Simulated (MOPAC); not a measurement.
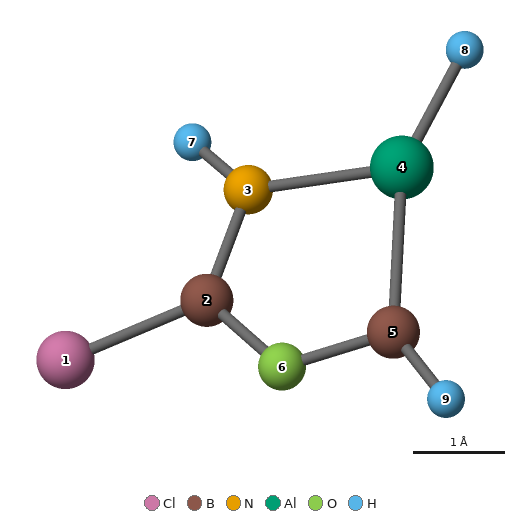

The input geometry (ball-and-stick view, seen at a tilt; atoms are numbered from 1 in the order of the input). Sticks mark near contacts.

**AlB$_{2}$NH$_{3}$ClO: property calculation**

AlB$_{2}$NH$_{3}$ClO, SMILES ClB1[NH][AlH][BH]O1, computed with PM6-D3H4, closed shell, dispersion D3H4, COSMO solvent dmf (MOPAC 23.2.5).

The geometry comes from this level: GFN2-xTB.

## Input file (input.mop)
```
1SCF BONDS MULLIK EPS=37.2 MULLIK PM6-D3H4 THREADS=1 AUX(PRECISION=6)

ClB1[NH][AlH][BH]O1
Cl
B 1 r2
N 2 r3 1 a3
Al 3 r4 2 a4 1 d4
B 4 r5 3 a5 2 d5
O 5 r6 4 a6 3 d6
H 3 r7 2 a7 6 d7
H 4 r8 3 a8 7 d8
H 5 r9 6 a9 2 d9

r2 1.732101
r3 1.408489
a3 124.037750
r4 1.844777
a4 106.619580
d4 179.193260
r5 2.096970
a5 91.054010
d5 0.527430
r6 1.339029
a6 99.325270
d6 -0.455560
r7 1.011930
a7 118.114190
d7 179.886910
r8 1.535263
a8 115.869070
d8 0.744550
r9 1.179659
a9 115.725390
d9 -179.861290
```

Launch command:
```bash
mopac input.mop
```

## Log
```
MOPAC v23.2.5
PM6-D3H4 CALCULATION RESULTS

 *  PM6-D3H4   - CORRECT DISPERSION AND HYDROGEN BOND TERMS USING THE D3H4 METHOD
 *  EPS=37.2   - USE COSMO IMPLICIT SOLVATION MODEL
 *  1SCF       - DO 1 SCF AND THEN STOP
 *  THREADS=1  - MULTI-THREADING NOT USED
 *  AUX        - OUTPUT AUXILIARY INFORMATION
 *  BONDS      - FINAL BOND-ORDER MATRIX TO BE PRINTED
 *  MULLIK     - THE MULLIKEN ANALYSIS TO BE PERFORMED
1SCF BONDS MULLIK EPS=37.2 MULLIK PM6-D3H4 THREADS=1 AUX(PRECISION=6) SYMMETRY

 ClB1[NH][AlH][BH]O1
  ATOM    CHEMICAL      BOND LENGTH      BOND ANGLE     TWIST ANGLE
 NUMBER    SYMBOL       (ANGSTROMS)      (DEGREES)       (DEGREES)
   (I)                     NA:I           NB:NA:I       NC:NB:NA:I       NA    NB    NC
     1      Cl          0.00000000       0.0000000       0.0000000        0     0     0
     2       B          1.73210100  *    0.0000000       0.0000000        1     0     0
     3       N          1.40848900  *  124.0377500  *    0.0000000        2     1     0
     4      Al          1.84477700  *  106.6195800  *  179.1932600  *     3     2     1
     5       B          2.09697000  *   91.0540100  *    0.5274300  *     4     3     2
     6       O          1.33902900  *   99.3252700  *   -0.4555600  *     5     4     3
     7       H          1.01193000  *  118.1141900  *  179.8869100  *     3     2     6
     8       H          1.53526300  *  115.8690700  *    0.7445500  *     4     3     7
     9       H          1.17965900  *  115.7253900  * -179.8612900  *     5     6     2

          CARTESIAN COORDINATES

    NO.       ATOM           X           Y           Z

     1        Cl          0.0000      0.0000      0.0000
     2         B          1.7321      0.0000      0.0000
     3         N          2.5205      1.1672      0.0000
     4        Al          4.2805      0.6150      0.0249
     5         B          3.6899     -1.3970      0.0146
     6         O          2.3610     -1.2330      0.0060
     7         H          2.0478      2.0619     -0.0062
     8         H          5.3327      1.7325      0.0586
     9         H          4.0680     -2.5145      0.0163

           Empirical Formula: H3 N O Cl B2 Al  =     9 atoms

      MOLECULAR POINT GROUP   :   Cs

      RHF CALCULATION, NO. OF DOUBLY OCCUPIED LEVELS = 15

 -------------------------------------------------------------------------------
 1SCF BONDS MULLIK EPS=37.2 MULLIK PM6-D3H4 THREADS=1 AUX(PRECISION=6) SYMMETRY

 ClB1[NH][AlH][BH]O1

     1SCF WAS SPECIFIED, SO BFGS WAS NOT USED
     SCF FIELD WAS ACHIEVED

                              PM6-D3H4 CALCULATION

          FINAL HEAT OF FORMATION =       -112.10835 KCAL/MOL =    -469.06133 KJ/MOL
          VAN DER WAALS AREA      =        140.64 SQUARE ANGSTROMS

          DIELECTRIC ENERGY       =         -0.28568 EV
          COSMO AREA              =        140.64 SQUARE ANGSTROMS
          COSMO VOLUME            =        134.20 CUBIC ANGSTROMS

          IONIZATION POTENTIAL    =          9.383427 EV
          HOMO LUMO ENERGIES (EV) =         -9.383 -0.190
          NO. OF FILLED LEVELS    =         15
          MOLECULAR WEIGHT        =        117.0843         POINT GROUP:  Cs

          MOLECULAR DIMENSIONS (Angstroms)

            Atom       Atom       Distance
            H     8   Cl     1     5.60741
            H     9    H     7     4.97664
            H     8    H     7     0.02866

          SCF CALCULATIONS        =          2

          WALL-CLOCK TIME         =      0.023 SECONDS
          COMPUTATION TIME        =      0.024 SECONDS

  ATOM    CHEMICAL      BOND LENGTH      BOND ANGLE     TWIST ANGLE
 NUMBER    SYMBOL       (ANGSTROMS)      (DEGREES)       (DEGREES)
   (I)                     NA:I           NB:NA:I       NC:NB:NA:I       NA    NB    NC
     1      Cl          0.00000000       0.0000000       0.0000000        0     0     0
     2       B          1.73210100  *    0.0000000       0.0000000        1     0     0
     3       N          1.40848900  *  124.0377500  *    0.0000000        2     1     0
     4      Al          1.84477700  *  106.6195800  *  179.1932600  *     3     2     1
     5       B          2.09697000  *   91.0540100  *    0.5274300  *     4     3     2
     6       O          1.33902900  *   99.3252700  *   -0.4555600  *     5     4     3
     7       H          1.01193000  *  118.1141900  *  179.8869100  *     3     2     6
     8       H          1.53526300  *  115.8690700  *    0.7445500  *     4     3     7
     9       H          1.17965900  *  115.7253900  * -179.8612900  *     5     6     2

                             CARTESIAN COORDINATES

   1   Cl        0.000000000     0.000000000     0.000000000
   2    B        1.732101000     0.000000000     0.000000000
   3    N        2.520487229     1.167171117     0.000000000
   4   Al        4.280527600     0.615047393     0.024889028
   5    B        3.689923973    -1.397007211     0.014554283
   6    O        2.361002484    -1.233013753     0.006040500
   7    H        2.047803835     2.061896852    -0.006212398
   8    H        5.332717467     1.732540168     0.058636044
   9    H        4.067951540    -2.514454114     0.016267379

           Empirical Formula: H3 N O Cl B2 Al  =     9 atoms

      MOLECULAR POINT GROUP   :   Cs

                  EIGENVALUES
 -30.90322 -29.42498 -26.44924 -20.90104 -18.15191 -16.52897 -15.04149 -14.55899
 -13.81601 -13.40675 -12.27629 -11.90226 -11.27025 -10.19535  -9.38343  -0.19008
   0.41595   1.74280   1.87831   2.01533   3.09339   3.31148   3.82425   5.01356
   5.61984   6.31662   7.44301  89.54107  89.64626  89.73692  90.11041  90.11527
 103.57257 103.66414 103.92297 105.35662 105.71625

              NET ATOMIC CHARGES AND DIPOLE CONTRIBUTIONS

  ATOM NO.   TYPE          CHARGE      No. of ELECS.   s-Pop       p-Pop       d-Pop
    1         Cl          -0.226523        7.2265     1.99064     5.23224     0.00364
    2          B           0.400108        2.5999     0.89134     1.70856
    3          N          -0.581493        5.5815     1.52168     4.05982
    4         Al           0.535319        2.4647     1.05912     1.36647     0.03909
    5          B           0.013999        2.9860     1.19402     1.79198
    6          O          -0.453756        6.4538     1.66128     4.79248
    7          H           0.295085        0.7049     0.70492
    8          H          -0.068019        1.0680     1.06802
    9          H           0.085281        0.9147     0.91472
 DIPOLE           X         Y         Z       TOTAL
 POINT-CHG.     5.224     2.241     0.031     5.685
 HYBRID        -1.320    -0.099    -0.026     1.324
 SUM            3.904     2.143     0.005     4.453

          ATOMIC ORBITAL ELECTRON POPULATIONS

     Atom    s        px        py        pz      x^2-y^2     xz        z^2       yz        xy
    1 Cl   1.99064   1.32530   1.97252   1.93443   0.00111   0.00056   0.00058   0.00003   0.00135
    2  B   0.89134   0.61700   0.63753   0.45402
    3  N   1.52168   1.29826   1.15881   1.60274
    4 Al   1.05912   0.56526   0.71110   0.09011   0.01188   0.00479   0.00634   0.00112   0.01496
    5  B   1.19402   0.65370   0.92147   0.21681
    6  O   1.66128   1.49292   1.60393   1.69563
    7  H   0.70492
    8  H   1.06802
    9  H   0.91472

          BONDING CONTRIBUTION OF EACH M.O.

  1.3701  1.3897  0.1641  1.6899  1.5157  1.6783  1.1778  1.7305  1.1836  1.8382
  1.5673  0.4196  0.4314  0.9545  1.7864 -0.5768 -2.0086 -2.1371 -0.8441 -1.1262
 -1.6949 -1.5338 -1.6842 -1.8240 -1.7781 -1.7868 -1.7582 -0.0057 -0.0018 -0.0044
 -0.0001 -0.0004 -0.0197 -0.0089 -0.0111 -0.0359 -0.0562

            (VALENCIES)   BOND ORDERS

     1 Cl     (1.087)     2  B 0.977     3  N 0.047     6  O 0.026     5  B 0.018     4 Al 0.016

     2  B     (3.403)     3  N 1.370     1 Cl 0.977     6  O 0.952     4 Al 0.048     5  B 0.020     9  H 0.016
                          7  H 0.012

     3  N     (3.228)     2  B 1.370     4 Al 0.874     7  H 0.869     6  O 0.047     1 Cl 0.047     5  B 0.014

     4 Al     (2.882)     8  H 0.957     5  B 0.909     3  N 0.874     2  B 0.048     6  O 0.037     9  H 0.029
                          1 Cl 0.016     7  H 0.012

     5  B     (3.120)     6  O 1.194     9  H 0.937     4 Al 0.909     2  B 0.020     8  H 0.019     1 Cl 0.018
                          3  N 0.014

     6  O     (2.275)     5  B 1.194     2  B 0.952     3  N 0.047     4 Al 0.037     1 Cl 0.026     7  H 0.010

     7  H     (0.913)     3  N 0.869     4 Al 0.012     2  B 0.012     6  O 0.010

     8  H     (0.995)     4 Al 0.957     5  B 0.019

     9  H     (0.993)     5  B 0.937     4 Al 0.029     2  B 0.016

           MULLIKEN POPULATION ANALYSIS

        MULLIKEN POPULATIONS AND CHARGES

      NO.  ATOM   POPULATION      CHARGE
        1   Cl     7.209258     -0.209258
        2    B     2.531640      0.468360
        3    N     5.930724     -0.930724
        4   Al     1.977025      1.022975
        5    B     3.095018     -0.095018
        6    O     6.542451     -0.542451
        7    H     0.654237      0.345763
        8    H     1.168448     -0.168448
        9    H     0.891198      0.108802

 *                    *
 * JOB ENDED NORMALLY *
 *                    *

 TOTAL JOB TIME:             0.03 SECONDS

 == MOPAC DONE ==
```

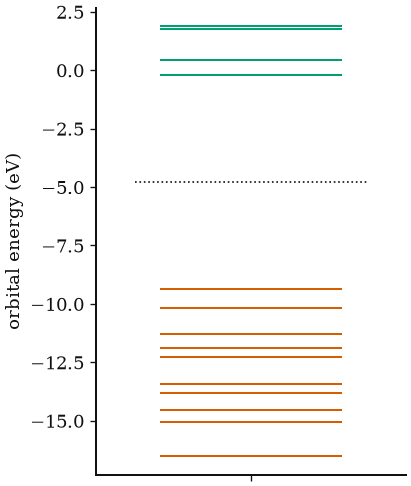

Orbital energies near the frontier; the dotted line parts filled from empty levels, and levels within 0.02 eV of each other stand side by side. Highest filled −9.38 eV, lowest empty −0.19 eV, 9.19 eV apart.

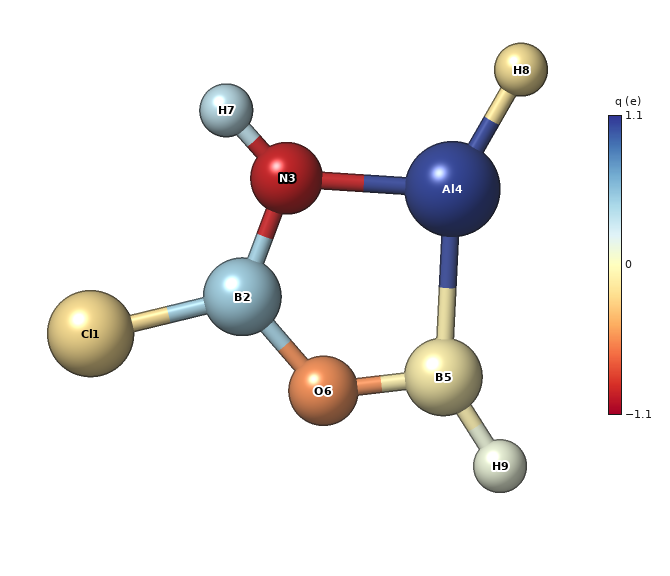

Mulliken charges, as the colour of each atom (ball-and-stick view, seen on its broad side; atoms are numbered from 1 in the order of the input). By element: Cl −0.21, B −0.10 to +0.47, N −0.93, Al +1.02, O −0.54 and H −0.17 to +0.35 e.

## Results in brief

```tsv
quantity	value
outcome	converged
heat of formation	−112.11 kcal/mol
basis functions	37
HOMO	−9.38 eV
LUMO	−0.19 eV
dipole moment	4.45 D
hardware	1 thread of Arm Neoverse N1, 16 GiB of memory available, shared host
peak memory	0.12 GiB
```

## Notes

MOPAC's energies along a path are heats of formation.
